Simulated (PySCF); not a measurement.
**CH4BNO2 (SMILES C=NB(O)O): CASSCF(8,8)/6-31G(d) (spherical functions, max memory mb 1860)**

What is the vertical ionisation energy of CH4BNO2 at CASSCF(8,8)/6-31G* (spherical functions, max memory mb 1860)? Input form: a Python script.

Program for the calculation: PySCF 2.14.0.

## 1. The structure to begin with

CH4BNO2: 9 atoms, total charge 0, spin state singlet. As SMILES, `C=NB(O)O`. Geometry: relaxed at GFN2-xTB. This is one conformer, not always the lowest.

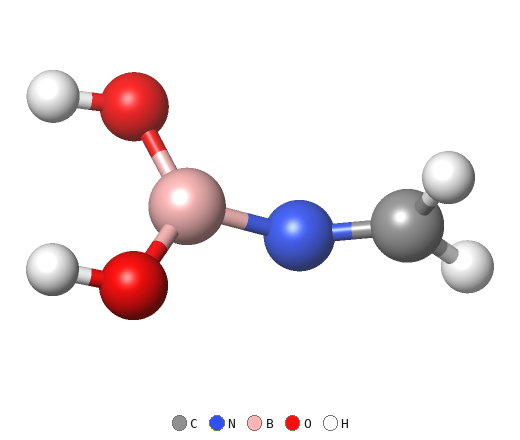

Viewed from a chosen angle; carbon grey, nitrogen blue, boron pink, oxygen red, hydrogen white.

## 2. The energy at CASSCF(8,8)/6-31G(d) (spherical functions, max memory mb 1860)

job.py

```python
import numpy
from pyscf import gto, scf, mp, mcscf

mol = gto.Mole()
mol.atom = [
    ('C', (0.144720, 1.315250, -1.367840)),
    ('N', (-0.283830, 0.339270, -0.735290)),
    ('B', (-0.116560, -0.467280, 0.404530)),
    ('O', (0.631810, -1.604500, 0.275440)),
    ('O', (-0.824600, -0.132800, 1.526290)),
    ('H', (1.006250, 1.919250, -1.063360)),
    ('H', (-0.348340, 1.614950, -2.290980)),
    ('H', (0.602420, -2.205070, 1.019590)),
    ('H', (-0.811860, -0.779060, 2.231630)),
]
mol.verbose = 4
mol.max_memory = 1860
mol.basis = '6-31g*'
mol.spin = 0
mol.build()

myscf = mol.RHF()
myscf.conv_tol = 1e-10
myscf.kernel()
if not myscf.converged:
    myscf = myscf.newton().run(myscf.mo_coeff, myscf.mo_occ)

pt = mp.MP2(scf.addons.convert_to_uhf(myscf)).run()
noons, natorbs = mcscf.addons.make_natural_orbitals(pt)
print('natural occupations', numpy.round(noons[:40], 4))
cas = mcscf.CASSCF(myscf, 8, 8)
cas.fix_spin_(ss=0.0)
cas.natorb = True
cas.kernel(natorbs)
e_final = cas.e_tot
print('E(%s) = %.9f' % ('CASSCF', e_final))
```

The run is started by

```bash
$ OMP_NUM_THREADS=1 python job.py
```

The log of the run:

```text
PySCF version 2.14.0

[... 65 lines left out ...]
converged SCF energy = -269.152281492065
[... 34 lines left out ...]
sorting_mo_energy = False
[... 54 lines left out ...]
1-step CASSCF converged in  20 macro (329 JK  67 micro) steps
[... 3 lines left out ...]
Natural orbital (expansion on meta-Lowdin AOs) in CAS space
[... 24 lines left out ...]
CASSCF energy = -269.247230774542
[... 1 line left out ...]
E(CASSCF) = -269.247230775
```

Wall time 29 s (1 thread of Arm Neoverse V1, shared host); peak memory 0.25 GiB.

## 3. The doublet cation

run.py

```python
import numpy
from pyscf import gto, scf, mp, mcscf

mol = gto.M(
    atom='''
C      0.144720     1.315250    -1.367840
N     -0.283830     0.339270    -0.735290
B     -0.116560    -0.467280     0.404530
O      0.631810    -1.604500     0.275440
O     -0.824600    -0.132800     1.526290
H      1.006250     1.919250    -1.063360
H     -0.348340     1.614950    -2.290980
H      0.602420    -2.205070     1.019590
H     -0.811860    -0.779060     2.231630
''',
    max_memory=1860,
    basis='6-31g*',
    charge=1,
    spin=1,
    verbose=3,
)

mf = scf.ROHF(mol)
mf.conv_tol = 1e-10
mf.kernel()
if not mf.converged:
    mf = mf.newton().run(mf.mo_coeff, mf.mo_occ)

pt = mp.MP2(scf.addons.convert_to_uhf(mf)).run()
noons, natorbs = mcscf.addons.make_natural_orbitals(pt)
print('natural occupations', numpy.round(noons[:40], 4))
cas = mcscf.CASSCF(mf, 8, 7)
cas.fix_spin_(ss=0.75)
cas.natorb = True
cas.kernel(natorbs)
e_final = cas.e_tot
print(f'total energy: {e_final:.8f} hartree')
```

The run is started by

```bash
$ OMP_NUM_THREADS=1 python run.py
```

The log of the run:

```text
converged SCF energy = -268.852027206787
E(UMP2) = -269.529691623402  E_corr = -0.677664416615508
E(SCS-UMP2) = -269.510175540212  E_corr = -0.65814833342533
natural occupations [1.9999 1.9999 1.9999 1.9998 1.9997 1.9873 1.9865 1.9848 1.9778 1.9725
 1.9715 1.969  1.9677 1.9663 1.9643 1.9637 1.9614 1.9445 0.9969 0.0437
 0.0358 0.0286 0.0237 0.0217 0.0196 0.0169 0.0164 0.0153 0.0142 0.0134
 0.0118 0.0093 0.0073 0.0072 0.007  0.0068 0.0062 0.0058 0.0056 0.0054]
CASSCF energy = -268.937566782391
CASCI E = -268.937566782391  E(CI) = -14.0328230617224  S^2 = 0.7500000
total energy: -268.93756678 hartree
```

Wall time 27 s (1 thread of Arm Neoverse V1, shared host); peak memory 0.24 GiB.

## 4. Results

At CASSCF(8,8)/6-31G* (spherical functions, max memory mb 1860):

| quantity | value |
| --- | --- |
| singlet CH4BNO2: total energy | -269.24723 Eh |
| singlet CH4BNO2: dipole moment (Hartree–Fock density) | 2.04 D |
| singlet CH4BNO2: HOMO energy (Hartree–Fock orbitals) | -10.23 eV |
| singlet CH4BNO2: LUMO energy (Hartree–Fock orbitals) | 4.36 eV |
| singlet CH4BNO2: HOMO–LUMO gap (Hartree–Fock orbitals) | 14.59 eV |
| doublet cation: total energy | -268.93757 Eh |
| vertical ionisation energy (to the doublet cation) | 8.426 eV |

What this shows: The vertical ionisation energy comes to 8.43 eV (194 kcal/mol). Mulliken charges (singlet CH4BNO2) of the mean-field density run from -0.74 on O5 to +0.81 on B3; they depend strongly on the basis.
